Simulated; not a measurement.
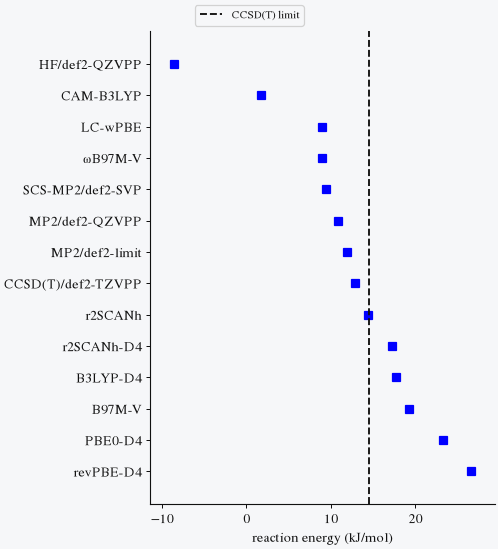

Electronic reaction energy of BSi₃H₉S (BS[SiH2][SiH2][SiH3]) + CH₄ (C) → CH₇BSSi (BS[SiH2]C) + Si₂H₆ ([SiH3][SiH3]) (SMILES in brackets) at several levels (functionals in def2-TZVPP unless a basis is named), isolated molecules at PBE0-D4 triple-zeta geometries, minima by their frequencies, no zero-point or thermal terms. The line is frozen-core CCSD(T) at the basis limit (MP2 extrapolated from triple and quadruple zeta, plus CCSD(T) less MP2 in a smaller set). No dispersion term is added to CAM-B3LYP, LC-wPBE and r2SCANh. The distance of SCS-MP2/def2-SVP, MP2/def2-QZVPP and CCSD(T)/def2-TZVPP to the limit includes basis error.

**Which level comes closest to the line (CCSD(T) limit), and which misses most?**

Closest r2SCANh (14.4 kJ/mol), against 14.5 kJ/mol; farthest HF/def2-QZVPP (−8.6 kJ/mol).

**Give the values.**

```
             level  kJ/mol  less CCSD(T) limit
     HF/def2-QZVPP    −8.6               −23.0
         CAM-B3LYP     1.7               −12.8
           LC-wPBE     8.9                −5.5
           ωB97M-V     9.0                −5.5
  SCS-MP2/def2-SVP     9.5                −5.0
    MP2/def2-QZVPP    10.9                −3.6
    MP2/def2-limit    11.9                −2.6
CCSD(T)/def2-TZVPP    12.9                −1.6
           r2SCANh    14.4                −0.1
        r2SCANh-D4    17.3                 2.8
          B3LYP-D4    17.7                 3.2
            B97M-V    19.3                 4.8
           PBE0-D4    23.3                 8.8
         revPBE-D4    26.6                12.2
     CCSD(T) limit    14.5                 0.0
```

Note: one conformer of each flexible molecule.
